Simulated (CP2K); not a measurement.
**Two attempts at C5H12S (butyl methyl sulfide)**

Wanted: a single-point energy of C5H12S (butyl methyl sulfide), GFN0-xTB.

The calculation is run with CP2K 2026.2.

4 further runs of the same task are left out: 4 that didn't finish.

## (1) Starting point

C5H12S: 18 atoms, total charge 0, spin state singlet. SMILES: `CCCCSC`. One bond was lengthened or shortened from a relaxed shape.

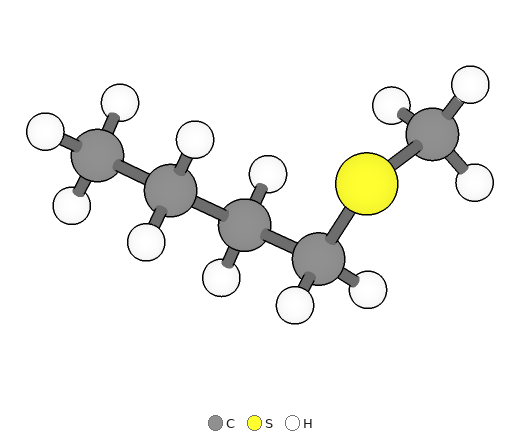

The structure, seen from a chosen angle (carbon grey, sulfur yellow, hydrogen white).

## (2) The input as first written

Contents of molecule.xyz:

```xyz
18

C      1.106340    -0.505360     2.343420
C      1.195390    -0.263340     0.842380
C     -0.035980    -0.787500     0.108760
C     -1.983320     0.933690    -2.281460
S      0.008650     1.241690    -1.825320
C     -1.762300     1.586200    -1.626280
H      0.238660    -0.000360     2.762890
H      1.018080    -1.569230     2.555000
H      1.995700    -0.129110     2.842880
H      1.296080     0.806210     0.647310
H      2.085340    -0.757010     0.445210
H     -0.126530    -1.865830     0.267520
H     -0.932220    -0.318540     0.522040
H      0.973670    -0.905300    -1.797210
H     -0.794990    -1.001780    -1.915610
H     -1.911490     2.621930    -1.911940
H     -2.056580     1.443870    -0.590640
H     -2.333320     0.933690    -2.281460
```

Contents of mol.inp:

```
&GLOBAL
 PROJECT_NAME mol
 RUN_TYPE ENERGY
 PRINT_LEVEL MEDIUM
&END GLOBAL

&FORCE_EVAL
 METHOD Quickstep
 &DFT
  &QS
   METHOD XTB
   EPS_DEFAULT 1.0E-10
   &XTB
    GFN_TYPE 0
    CHECK_ATOMIC_CHARGES F
   &END XTB
  &END QS
  &POISSON
   PERIODIC NONE
   POISSON_SOLVER ANALYTIC
  &END POISSON
  &SCF
   SCF_GUESS ATOMIC
   EPS_SCF 1.0E-07
   MAX_SCF 82
   ADDED_MOS 8
   &DIAGONALIZATION
    ALGORITHM STANDARD
   &END DIAGONALIZATION
   &MIXING
    METHOD DIRECT_P_MIXING
    ALPHA 0.4
   &END MIXING
   &SMEAR ON
    METHOD FERMI_DIRAC
    ELECTRONIC_TEMPERATURE [K] 300
   &END SMEAR
  &END SCF
  &PRINT
   &MOMENTS
    PERIODIC F
    REFERENCE COM
    MAX_MOMENT 1
   &END MOMENTS
   &MO ON
    ENERGIES T
    OCCUPATION_NUMBERS T
    NDIGITS 6
    &EACH
     QS_SCF 0
    &END EACH
    ADD_LAST NUMERIC
   &END MO
   &HIRSHFELD OFF
   &END HIRSHFELD
  &END PRINT
 &END DFT
 &SUBSYS
  &CELL
   ABC 16.4 16.5 17.1
   PERIODIC NONE
  &END CELL
  &TOPOLOGY
   COORD_FILE_NAME molecule.xyz
   COORD_FILE_FORMAT XYZ
   &CENTER_COORDINATES
   &END CENTER_COORDINATES
  &END TOPOLOGY
 &END SUBSYS
&END FORCE_EVAL
```

Command:

```sh
OMP_NUM_THREADS=1 cp2k.psmp -i mol.inp -o mol.out
```

What it wrote:

```text
CP2K| version string:                                       CP2K version 2026.2
[...]
 GLOBAL| Method name                                                        CP2K
[...]
 GLOBAL| Run type                                                         ENERGY
[...]
                             - Atoms:                                         18
[...]
                             - Spherical basis functions:                     53
[...]
 *** WARNING in particle_methods.F:720 :: The distance between the atoms 4 ***
 *** and 18 is only 0.350 angstrom and thus smaller than the threshold of  ***
 *** 0.500 angstrom                                                        ***
[...]
 Number of electrons:                                                         38
[...]
  Fermi energy:                                                -0.36383517670328
[...]
 TB_DIPOLE| Moment [Debye]        -16.41737689      12.12309272       3.07696445
 TB_DIPOLE| Derivative [a.u.]       0.00000000       0.00000000       0.00000000
[...]
 ENERGY| Total FORCE_EVAL ( QS ) energy [hartree]            -16.454314835308899
[...]
```

It took 0.4 s on 1 thread of Arm Neoverse N1, shared host; peak memory 0.14 GiB.

## (3) Reading the log

The run finished; that doesn't make the result usable.

Cause: two atoms lie on top of or far too near each other. As the program read them, the closest atoms are 0.35 Å apart, against 1.08 Å in the sound input.

## (4) Second attempt

Contents of molecule.xyz:

```xyz
18

C      1.103654    -0.328190     2.299787
C      1.192704    -0.086170     0.798747
C     -0.038666    -0.610330     0.065127
C      0.032824    -0.353080    -1.432563
S      0.008650     1.241690    -1.825320
C     -1.762300     1.586200    -1.626280
H      0.235974     0.176810     2.719257
H      1.015394    -1.392060     2.511367
H      1.993014     0.048060     2.799247
H      1.293394     0.983380     0.603677
H      2.082654    -0.579840     0.401577
H     -0.129216    -1.688660     0.223887
H     -0.934906    -0.141370     0.478407
H      0.970984    -0.728130    -1.840843
H     -0.797676    -0.824610    -1.959243
H     -1.911490     2.621930    -1.911940
H     -2.056580     1.443870    -0.590640
H     -2.333320     0.933690    -2.281460
```

Contents of gas.inp:

```
&GLOBAL
    PROJECT gas
    RUN_TYPE ENERGY
    PRINT_LEVEL MEDIUM
&END GLOBAL
&FORCE_EVAL
    METHOD QUICKSTEP
    &DFT
        &QS
            METHOD XTB
            EPS_DEFAULT 1.0E-10
            &XTB
                GFN_TYPE 0
                CHECK_ATOMIC_CHARGES F
            &END XTB
        &END QS
        # isolated system
        &POISSON
            PERIODIC NONE
            POISSON_SOLVER ANALYTIC
        &END POISSON
        &SCF
            SCF_GUESS ATOMIC
            EPS_SCF 1.0E-07
            MAX_SCF 150
            ADDED_MOS 8
            &DIAGONALIZATION
                ALGORITHM STANDARD
            &END DIAGONALIZATION
            &MIXING
                METHOD DIRECT_P_MIXING
                ALPHA 0.4
            &END MIXING
            &SMEAR ON
                METHOD FERMI_DIRAC
                ELECTRONIC_TEMPERATURE [K] 300
            &END SMEAR
        &END SCF
        # extra output
        &PRINT
            &MOMENTS
                PERIODIC F
                REFERENCE COM
                MAX_MOMENT 1
            &END MOMENTS
            &MO ON
                ENERGIES T
                OCCUPATION_NUMBERS T
                NDIGITS 6
                &EACH
                    QS_SCF 0
                &END EACH
                ADD_LAST NUMERIC
            &END MO
            &HIRSHFELD OFF
            &END HIRSHFELD
        &END PRINT
    &END DFT
    &SUBSYS
        &CELL
            ABC 16.4 16.3 17.1
            PERIODIC NONE
        &END CELL
        &TOPOLOGY
            COORD_FILE_NAME molecule.xyz
            COORD_FILE_FORMAT XYZ
            &CENTER_COORDINATES
            &END CENTER_COORDINATES
        &END TOPOLOGY
    &END SUBSYS
&END FORCE_EVAL
```

Command:

```sh
OMP_NUM_THREADS=1 cp2k.psmp -i gas.inp > gas.out 2>&1
```

What it wrote:

```text
CP2K| version string:                                       CP2K version 2026.2
[...]
 GLOBAL| Method name                                                        CP2K
[...]
 GLOBAL| Run type                                                         ENERGY
[...]
                             - Atoms:                                         18
[...]
                             - Spherical basis functions:                     53
[...]
 Number of electrons:                                                         38
[...]
  Fermi energy:                                                -0.24009349280343
[...]
 TB_DIPOLE| Moment [Debye]         -0.85318248      -0.84883096       0.18635879
 TB_DIPOLE| Derivative [a.u.]       0.00000000       0.00000000       0.00000000
[...]
 ENERGY| Total FORCE_EVAL ( QS ) energy [hartree]            -20.491407747597037
[...]
```

Wall time 0.4 s (1 thread of Arm Neoverse N1, shared host); peak memory 0.14 GiB.

## (5) Results

At GFN0-xTB:

| quantity | value |
| --- | --- |
| total energy | -20.49141 Eh |
| dipole moment (from atomic charges alone) | 1.22 D |
| HOMO energy | -10.54 eV |
| LUMO energy | -5.66 eV |
| HOMO–LUMO gap | 4.89 eV |
| dispersion energy | -14.60 kJ/mol |

**Reading.** The first attempt's energy was +109.855 eV off this one. The dipole comes from point charges on the atoms alone, without atomic dipoles, so it is partial.
